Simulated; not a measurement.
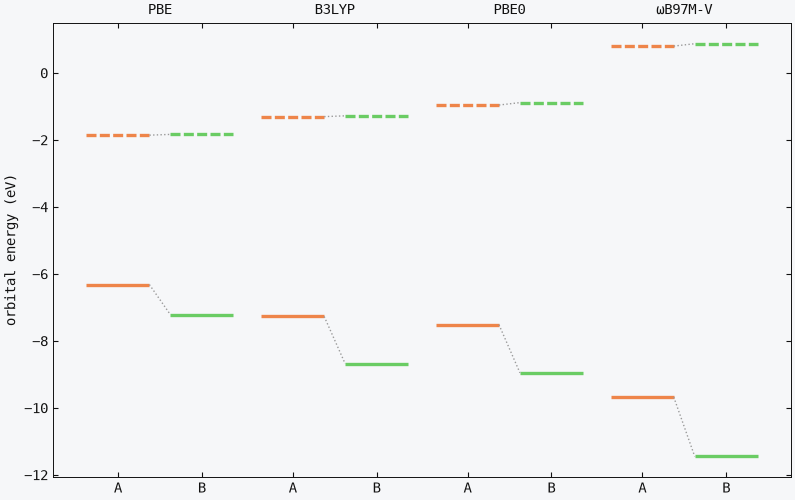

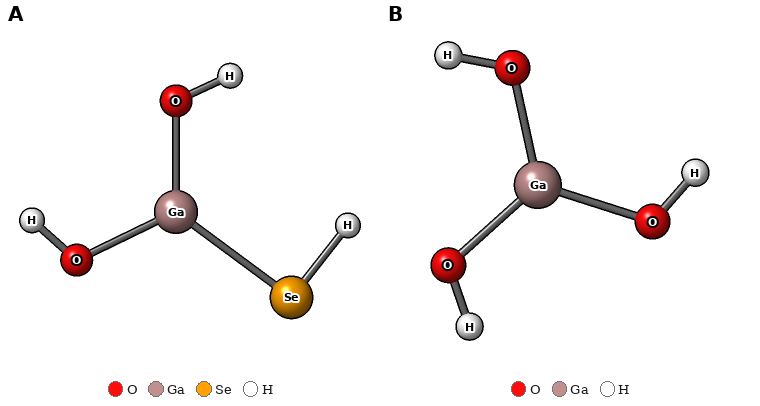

One change: A, GaH₃SeO₂ (SMILES [OH][Ga]([OH])[SeH]), becomes B, GaH₃O₃ (SMILES [OH][Ga]([OH])[OH]). SeH on Ga is replaced by OH. HOMO (solid) and LUMO (dashed) computed in def2-TZVPP at PBE0-D4/def2-TZVP geometries, both minima by their frequencies, gas phase. Empty levels above zero depend strongly on the basis.

Question: What does the change do to HOMO and LUMO?

Answer: PBE: the HOMO falls by 0.90 eV, the LUMO rises by 0.02 eV, and the separation goes from 4.46 to 5.38 eV. B3LYP: the HOMO falls by 1.41 eV, the LUMO rises by 0.02 eV, and the separation goes from 5.97 to 7.40 eV. PBE0: the HOMO falls by 1.44 eV, the LUMO rises by 0.07 eV, and the separation goes from 6.56 to 8.07 eV. ωB97M-V: the HOMO falls by 1.77 eV, the LUMO rises by 0.07 eV, and the separation goes from 10.48 to 12.32 eV.

Question: Do the functionals agree on the effect?

Answer: They agree on the direction for both levels; the HOMO shift lies between −1.77 and −0.90 eV and the LUMO shift between 0.02 and 0.07 eV, while the separations themselves differ by up to 6.9 eV between functionals.
